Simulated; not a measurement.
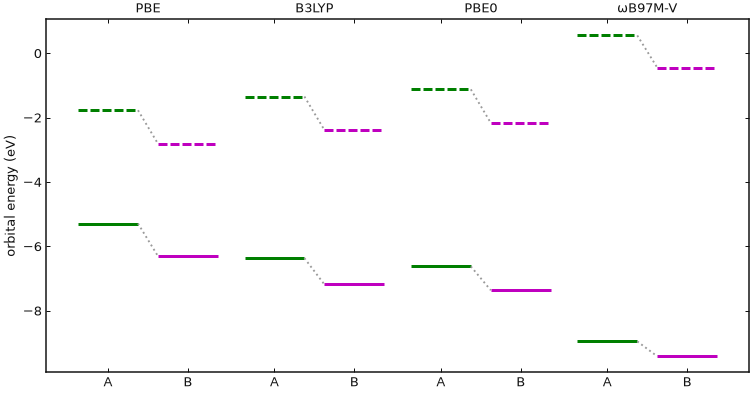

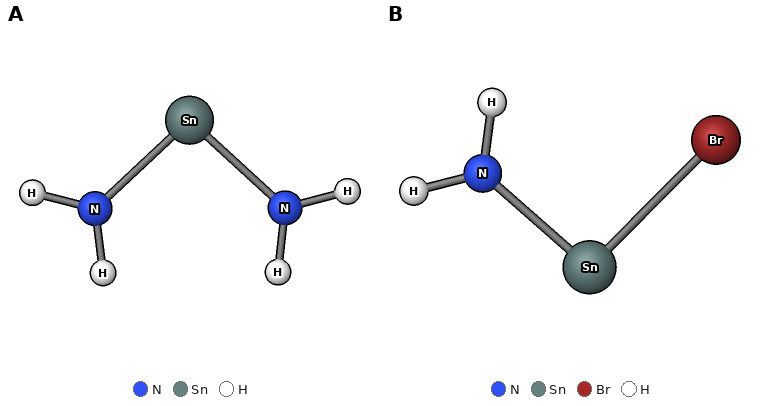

One change: A, SnN₂H₄ (SMILES [NH2][Sn][NH2]), becomes B, SnNH₂Br (SMILES [NH2][Sn][Br]). NH₂ on Sn is replaced by Br. HOMO (solid) and LUMO (dashed) computed in def2-TZVPP at PBE0-D4/def2-TZVP geometries, both minima by their frequencies, gas phase. Empty levels above zero depend strongly on the basis.

Q: What does the change do to HOMO and LUMO?

A: PBE: the HOMO falls by 1.01 eV, the LUMO falls by 1.04 eV, and the separation goes from 3.52 to 3.49 eV. B3LYP: the HOMO falls by 0.82 eV, the LUMO falls by 1.04 eV, and the separation goes from 5.02 to 4.80 eV. PBE0: the HOMO falls by 0.74 eV, the LUMO falls by 1.04 eV, and the separation goes from 5.50 to 5.20 eV. ωB97M-V: the HOMO falls by 0.46 eV, the LUMO falls by 1.00 eV, and the separation goes from 9.51 to 8.97 eV.

Q: Do the functionals agree on the effect?

A: They agree on the direction for both levels; the HOMO shift lies between −1.01 and −0.46 eV and the LUMO shift between −1.04 and −1.00 eV, while the separations themselves differ by up to 6.0 eV between functionals.

Caveats: core potentials past krypton; spin-orbit coupling is left out, and with Sn it can shift these values.
